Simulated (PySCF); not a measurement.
Geometry relaxation of CH5BF2Si

System: CH5BF2Si, SMILES FB(F)C[SiH3].
Method: PBE0-D3(BJ)/def2-SVP geometry optimisation, gas phase (PySCF 2.14.0).

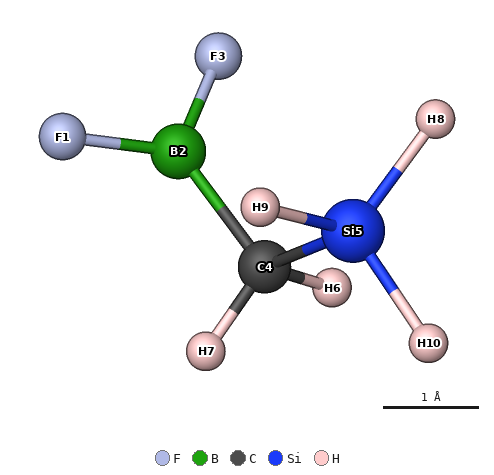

Fig. 1: The starting structure (ball-and-stick view, seen at a tilt; atoms are numbered from 1 in the order of the input). Bond lengths as drawn: B–C 1.57 Å, B–F 1.32 to 1.33 Å, C–H 1.09 Å, C–Si 1.88 Å and H–Si 1.46 to 1.49 Å.

Input file
```
{"job": {"xc": "PBE0", "basis": "def2-SVP", "d3": "d3bj", "grid": 1, "shake": 0.01, "kind": "geom"}, "charge": 0, "multiplicity": 1}
F     -1.954780     0.420420     1.355310
B     -1.494850     0.341220     0.121630
F     -2.019470     1.232550    -0.722270
C     -0.334050    -0.645140    -0.269800
Si     1.347660     0.138140     0.054270
H     -0.415420    -0.910640    -1.321910
H     -0.411400    -1.564600     0.319320
H      1.509590     1.367150    -0.739020
H      1.479740     0.454000     1.508890
H      2.343410    -0.854020    -0.327470
```

The first line tells a small driver script what to run in PySCF; the rest is the geometry in Å.

Run on 1 CPU thread, shared host.

Run as:
```bash
OMP_NUM_THREADS=1 python <driver script> task.json out
```

Output
```
step   0  E = -554.58976438  max force = 0.018512
step   1  E = -554.59119064  max force = 0.004839
step   2  E = -554.59145845  max force = 0.003401
step   3  E = -554.59162778  max force = 0.003685
step   4  E = -554.59171500  max force = 0.001601
step   5  E = -554.59176524  max force = 0.000832
step   6  E = -554.59175706  max force = 0.003109
step   7  E = -554.59182068  max force = 0.001416
step   8  E = -554.59182957  max force = 0.001189
step   9  E = -554.59173766  max force = 0.001246
step  10  E = -554.59179762  max force = 0.001151
step  11  E = -554.59182977  max force = 0.000762
step  12  E = -554.59182603  max force = 0.000313
step  13  E = -554.59182641  max force = 0.000233
optimisation converged
```

Trajectory as extended XYZ (Å, eV, eV/Å), 14 frames, from step=0 to step=13
```
10
Properties=species:S:1:pos:R:3:forces:R:3 step=0 energy=-15091.15616
F    -1.9548    0.4204    1.3553   -0.0556  -0.1773   0.1821
B    -1.4949    0.3412    0.1216    0.2966   0.2501  -0.3078
F    -2.0195    1.2326   -0.7223    0.2607  -0.4498   0.0930
C    -0.3341   -0.6451   -0.2698   -0.9519   0.6417   0.3117
Si    1.3477    0.1381    0.0543   -0.4548  -0.0926   0.3758
H    -0.4154   -0.9106   -1.3219    0.1027  -0.0421  -0.4798
H    -0.4114   -1.5646    0.3193    0.0702  -0.1433   0.2097
H     1.5096    1.3672   -0.7390    0.0610   0.3390  -0.1969
H     1.4797    0.4540    1.5089    0.0258   0.0393  -0.0262
H     2.3434   -0.8540   -0.3275    0.6453  -0.3651  -0.1615
10
Properties=species:S:1:pos:R:3:forces:R:3 step=1 energy=-15091.19497
F    -1.9298    0.5863    1.3643   -0.0614   0.0282  -0.0460
B    -1.4100    0.5236    0.1488    0.0752  -0.0457   0.1373
F    -1.6596    1.5360   -0.6596   -0.1641   0.1611  -0.0545
C    -0.4657   -0.6215   -0.2738    0.2067  -0.2489  -0.0308
Si    1.3174   -0.0472    0.0448   -0.0204   0.0868  -0.0373
H    -0.5494   -0.8462   -1.3495    0.0080   0.0552   0.0227
H    -0.6404   -1.5438    0.3038    0.0017   0.0698   0.0035
H     1.5679    1.1971   -0.7458    0.0152  -0.0251   0.0219
H     1.4943    0.2676    1.4945   -0.0086  -0.0115   0.0031
H     2.3258   -1.0739   -0.3494   -0.0525  -0.0700  -0.0198
10
Properties=species:S:1:pos:R:3:forces:R:3 step=2 energy=-15091.20226
F    -1.9618    0.5850    1.3578    0.0763  -0.1089   0.0916
B    -1.4156    0.5282    0.1541   -0.1749  -0.0179   0.0070
F    -1.7234    1.5352   -0.6464    0.0663   0.0042  -0.1414
C    -0.4515   -0.6103   -0.2720    0.0578   0.1027   0.0427
Si    1.3319   -0.0463    0.0413    0.0137  -0.0010  -0.0120
H    -0.5358   -0.8319   -1.3472   -0.0158   0.0342  -0.0036
H    -0.6227   -1.5303    0.3072   -0.0171   0.0180   0.0183
H     1.6053    1.1918   -0.7482    0.0101  -0.0037   0.0057
H     1.5170    0.2593    1.4920    0.0032  -0.0039  -0.0030
H     2.3073   -1.1029   -0.3606   -0.0198  -0.0236  -0.0052
10
Properties=species:S:1:pos:R:3:forces:R:3 step=3 energy=-15091.20687
F    -1.9643    0.5607    1.3691    0.0395   0.0778  -0.0350
B    -1.4284    0.5321    0.1592   -0.0639  -0.1373  -0.1084
F    -1.7577    1.5221   -0.6584    0.0156  -0.0601   0.1068
C    -0.4463   -0.5926   -0.2683    0.0071   0.1895   0.0376
Si    1.3404   -0.0423    0.0384    0.0000  -0.0672   0.0034
H    -0.5346   -0.8109   -1.3433   -0.0112   0.0012  -0.0184
H    -0.6153   -1.5106    0.3129   -0.0101  -0.0299   0.0148
H     1.6362    1.1902   -0.7499    0.0045   0.0110  -0.0048
H     1.5362    0.2545    1.4894    0.0095   0.0030  -0.0025
H     2.2842   -1.1253   -0.3712    0.0089   0.0120   0.0065
10
Properties=species:S:1:pos:R:3:forces:R:3 step=4 energy=-15091.20924
F    -1.9545    0.5661    1.3754   -0.0033   0.0151  -0.0162
B    -1.4393    0.5247    0.1575    0.0391   0.0270  -0.0144
F    -1.7814    1.5112   -0.6576   -0.0235  -0.0575   0.0337
C    -0.4449   -0.5853   -0.2685   -0.0107   0.0823   0.0011
Si    1.3440   -0.0419    0.0368   -0.0130  -0.0396   0.0139
H    -0.5362   -0.8035   -1.3436    0.0028  -0.0168  -0.0073
H    -0.6105   -1.5040    0.3137   -0.0014  -0.0321  -0.0068
H     1.6484    1.1904   -0.7489   -0.0007   0.0061  -0.0053
H     1.5447    0.2508    1.4880    0.0048   0.0024  -0.0023
H     2.2800   -1.1308   -0.3748    0.0060   0.0130   0.0035
10
Properties=species:S:1:pos:R:3:forces:R:3 step=5 energy=-15091.21061
F    -1.9481    0.5691    1.3805    0.0007   0.0011   0.0104
B    -1.4448    0.5222    0.1583    0.0064   0.0428   0.0110
F    -1.8162    1.4920   -0.6621   -0.0206  -0.0292  -0.0074
C    -0.4418   -0.5770   -0.2685    0.0120  -0.0028  -0.0119
Si    1.3485   -0.0408    0.0366   -0.0096  -0.0115   0.0130
H    -0.5357   -0.7969   -1.3436    0.0098  -0.0090   0.0056
H    -0.6037   -1.4980    0.3129   -0.0016  -0.0098  -0.0167
H     1.6589    1.1922   -0.7464   -0.0028   0.0041  -0.0030
H     1.5536    0.2475    1.4880   -0.0003   0.0045  -0.0004
H     2.2797   -1.1324   -0.3777    0.0059   0.0097  -0.0007
10
Properties=species:S:1:pos:R:3:forces:R:3 step=6 energy=-15091.21039
F    -1.9217    0.5759    1.3982   -0.0043  -0.0216   0.0506
B    -1.4656    0.5051    0.1592   -0.0238   0.0258   0.0629
F    -1.9355    1.4090   -0.6814   -0.0021   0.0593  -0.0764
C    -0.4283   -0.5575   -0.2700    0.0292  -0.1599  -0.0381
Si    1.3607   -0.0271    0.0379    0.0056   0.0561   0.0134
H    -0.5261   -0.7830   -1.3441    0.0228   0.0088   0.0189
H    -0.5732   -1.4859    0.3075   -0.0091   0.0266  -0.0217
H     1.6796    1.2113   -0.7349   -0.0102  -0.0026   0.0007
H     1.5725    0.2478    1.4908   -0.0119   0.0068   0.0008
H     2.2880   -1.1178   -0.3852    0.0037   0.0006  -0.0112
10
Properties=species:S:1:pos:R:3:forces:R:3 step=7 energy=-15091.21212
F    -1.9316    0.5701    1.3905    0.0076  -0.0121   0.0126
B    -1.4547    0.5095    0.1583   -0.0103   0.0094   0.0251
F    -1.8788    1.4444   -0.6748   -0.0089   0.0041  -0.0306
C    -0.4335   -0.5717   -0.2708    0.0112  -0.0728  -0.0097
Si    1.3530   -0.0301    0.0393    0.0019   0.0305   0.0074
H    -0.5264   -0.7945   -1.3455    0.0104   0.0122   0.0083
H    -0.5858   -1.4979    0.3066   -0.0032   0.0163  -0.0105
H     1.6594    1.2081   -0.7382   -0.0045   0.0028   0.0015
H     1.5571    0.2532    1.4917   -0.0051   0.0065   0.0012
H     2.2918   -1.1131   -0.3791    0.0010   0.0031  -0.0051
10
Properties=species:S:1:pos:R:3:forces:R:3 step=8 energy=-15091.21236
F    -1.9289    0.5615    1.3910    0.0061  -0.0117   0.0061
B    -1.4558    0.4996    0.1573   -0.0097  -0.0009   0.0168
F    -1.8865    1.4297   -0.6777   -0.0103   0.0081  -0.0238
C    -0.4300   -0.5772   -0.2723    0.0077  -0.0612  -0.0041
Si    1.3514   -0.0211    0.0416    0.0045   0.0259   0.0029
H    -0.5192   -0.7988   -1.3474    0.0072   0.0141   0.0045
H    -0.5787   -1.5051    0.3031    0.0017   0.0140  -0.0039
H     1.6469    1.2204   -0.7350   -0.0042   0.0033   0.0028
H     1.5503    0.2634    1.4944   -0.0038   0.0055   0.0015
H     2.3010   -1.0945   -0.3771    0.0008   0.0028  -0.0028
10
Properties=species:S:1:pos:R:3:forces:R:3 step=9 energy=-15091.20986
F    -1.9190    0.4545    1.3880   -0.0168  -0.0163  -0.0239
B    -1.4729    0.3910    0.1443    0.0026  -0.0429  -0.0522
F    -1.9744    1.2732   -0.7041   -0.0114   0.0335   0.0215
C    -0.3865   -0.6269   -0.2865   -0.0264   0.0641   0.0369
Si    1.3363    0.0759    0.0649    0.0180  -0.0254  -0.0291
H    -0.4402   -0.8323   -1.3659   -0.0123  -0.0039  -0.0207
H    -0.4881   -1.5693    0.2725    0.0361  -0.0124   0.0334
H     1.5244    1.3444   -0.7014    0.0006   0.0073   0.0109
H     1.4858    0.3682    1.5216    0.0064  -0.0060   0.0051
H     2.3851   -0.9008   -0.3555    0.0030   0.0020   0.0182
10
Properties=species:S:1:pos:R:3:forces:R:3 step=10 energy=-15091.21149
F    -1.9354    0.4525    1.3807   -0.0104  -0.0105  -0.0215
B    -1.4761    0.3991    0.1414    0.0014  -0.0223  -0.0377
F    -1.9676    1.2913   -0.7033    0.0077  -0.0005   0.0265
C    -0.3890   -0.6201   -0.2849   -0.0200   0.0592   0.0205
Si    1.3401    0.0688    0.0644    0.0047  -0.0169  -0.0203
H    -0.4438   -0.8281   -1.3640   -0.0069  -0.0088  -0.0119
H    -0.4920   -1.5607    0.2775    0.0214  -0.0072   0.0190
H     1.5417    1.3351   -0.7021   -0.0002   0.0062   0.0080
H     1.4938    0.3599    1.5211    0.0016  -0.0034   0.0048
H     2.3787   -0.9200   -0.3529    0.0008   0.0041   0.0126
10
Properties=species:S:1:pos:R:3:forces:R:3 step=11 energy=-15091.21236
F    -1.9719    0.4100    1.3571   -0.0047   0.0037  -0.0021
B    -1.4856    0.3806    0.1275   -0.0084   0.0042  -0.0102
F    -1.9695    1.2817   -0.7125    0.0205  -0.0286   0.0169
C    -0.3795   -0.6215   -0.2865    0.0066   0.0392  -0.0091
Si    1.3407    0.0854    0.0731   -0.0092  -0.0048  -0.0069
H    -0.4235   -0.8319   -1.3662   -0.0012  -0.0170   0.0017
H    -0.4700   -1.5620    0.2788    0.0012  -0.0016  -0.0008
H     1.5362    1.3544   -0.6903    0.0007   0.0031   0.0042
H     1.4827    0.3761    1.5312   -0.0046  -0.0010   0.0031
H     2.3909   -0.8950   -0.3342   -0.0007   0.0030   0.0032
10
Properties=species:S:1:pos:R:3:forces:R:3 step=12 energy=-15091.21226
F    -1.9879    0.3780    1.3431   -0.0028   0.0031   0.0037
B    -1.4921    0.3572    0.1172   -0.0059   0.0082   0.0052
F    -1.9819    1.2531   -0.7244    0.0123  -0.0161   0.0005
C    -0.3682   -0.6270   -0.2898    0.0125   0.0139  -0.0159
Si    1.3382    0.1061    0.0813   -0.0081   0.0027   0.0005
H    -0.4023   -0.8396   -1.3696   -0.0009  -0.0133   0.0065
H    -0.4460   -1.5686    0.2759   -0.0037   0.0009  -0.0040
H     1.5190    1.3799   -0.6776    0.0015   0.0007   0.0024
H     1.4651    0.3957    1.5411   -0.0046  -0.0005   0.0019
H     2.4066   -0.8570   -0.3192   -0.0003   0.0004  -0.0008
10
Properties=species:S:1:pos:R:3:forces:R:3 step=13 energy=-15091.21227
F    -1.9875    0.3786    1.3429   -0.0013   0.0027   0.0006
B    -1.4916    0.3570    0.1169   -0.0033   0.0011   0.0065
F    -1.9806    1.2522   -0.7254    0.0048  -0.0060  -0.0026
C    -0.3679   -0.6274   -0.2901    0.0096   0.0089  -0.0120
Si    1.3377    0.1065    0.0815   -0.0039   0.0016   0.0017
H    -0.4021   -0.8407   -1.3697   -0.0012  -0.0103   0.0043
H    -0.4457   -1.5689    0.2757   -0.0022   0.0004  -0.0015
H     1.5185    1.3806   -0.6770    0.0007   0.0008   0.0021
H     1.4630    0.3960    1.5415   -0.0034  -0.0001   0.0013
H     2.4068   -0.8560   -0.3184    0.0002   0.0009  -0.0004
```

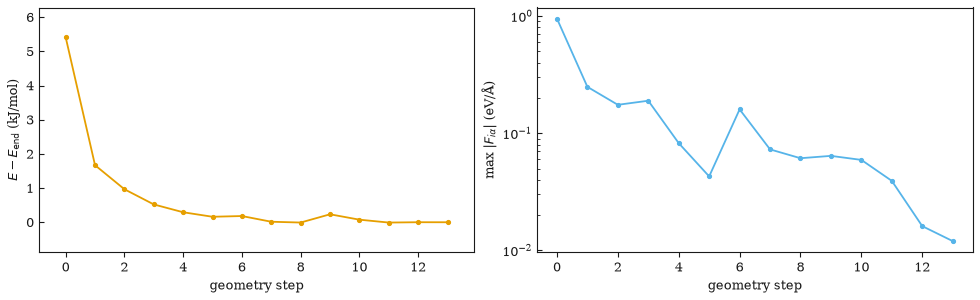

Fig. 2: Progress of the relaxation, step by step (steps are counted from 0).

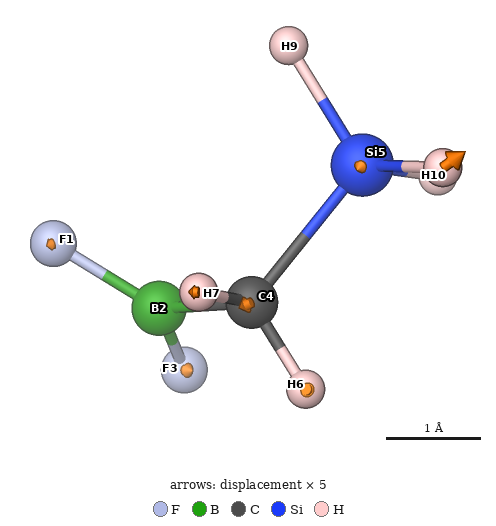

Fig. 3: The starting structure with the displacements as orange arrows, magnified 5 times (ball-and-stick view, seen at a tilt). The two geometries are laid on each other by the best rigid fit. The atom that moves furthest after the best rigid fit is H10 (0.064 Å). Largest moves by element: H 0.064 Å, C 0.036 Å, F 0.028 Å, Si 0.023 Å, B 0.014 Å. Distances before and after: Si5–H10 1.457 → 1.493 Å, B2–C4 1.573 → 1.548 Å, Si5–H8 1.472 → 1.494 Å, C4–H6 1.088 → 1.101 Å. Among the angles that change: C4–Si5–H10 106.4° → 110.0°, Si5–C4–H6 109.6° → 107.2°. After 13 geometry steps the energy has fallen by 5.41 kJ/mol. Largest force component: 0.95 eV/Å at the start, 0.012 eV/Å at the end. (Atoms are counted from 1 in the order of the input.)

Summary

| quantity | value |
| --- | --- |
| outcome | converged |
| total energy | −554.591826 hartree |
| dipole moment | 1.69 D |
| point group | C1 |
| wall time | 45 s |
| peak memory | 0.41 GiB |

Hardware used: one thread of Arm Neoverse V1. The machine was shared with other jobs.
